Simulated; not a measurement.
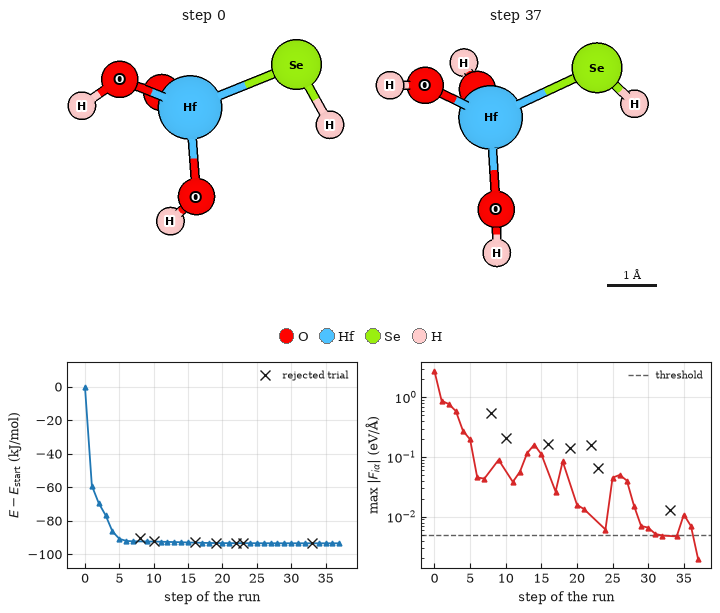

First and last geometry of a relaxation of HfH4SeO3, with the history of the run. A ball-and-stick model, seen from a free direction.

The start comes from GFN2-xTB.

Computed with an electronic-structure code, RKS PBE0-D4/def2-TZVP. Set-up: force threshold 0.005 eV/Å; at most 150 steps.

What do the curves and the structures tell?

It converged. Over 30 accepted moves (37 points after the start) the energy falls by 93.4 kJ/mol. The largest force component goes from 2.7 to 0.002 eV/Å. The line search rejected the trial steps at points 8, 10, 16, 19, 22, 23, 33 of the run, counted from 0. The forces were under the threshold at step 32 (counted from 0), but the run went on from there. The largest move after the best rigid fit is that of an H atom, 1.06 Å. By element the largest moves are H 1.06 Å, Se 0.44 Å, O 0.38 Å, Hf 0.32 Å. Near-neighbour distances that change, for instance: Hf–Se 2.458 → 2.617 Å, Hf–O 1.863 → 1.919 Å, H–Se 1.436 → 1.472 Å, H–O 0.962 → 0.952 Å. Bond angles that change, for instance: Hf–O–H 116.4° → 161.1°, Hf–O–H 117.0° → 158.5°, Hf–O–H 120.0° → 159.7°. Among other motions, groups turn about Hf–Se by about 45°.

Timing: the PBE0-D4/def2-TZVP relaxation behind this (9 atoms in its input) took 3.2 min of wall time on 4 threads of Arm Neoverse V2. Launch command: `dft run in.yaml --threads 4 --pin off --events-out ev --progress --plain --max-ram 11315MiB`. The host was shared with other jobs. The program was a development build.
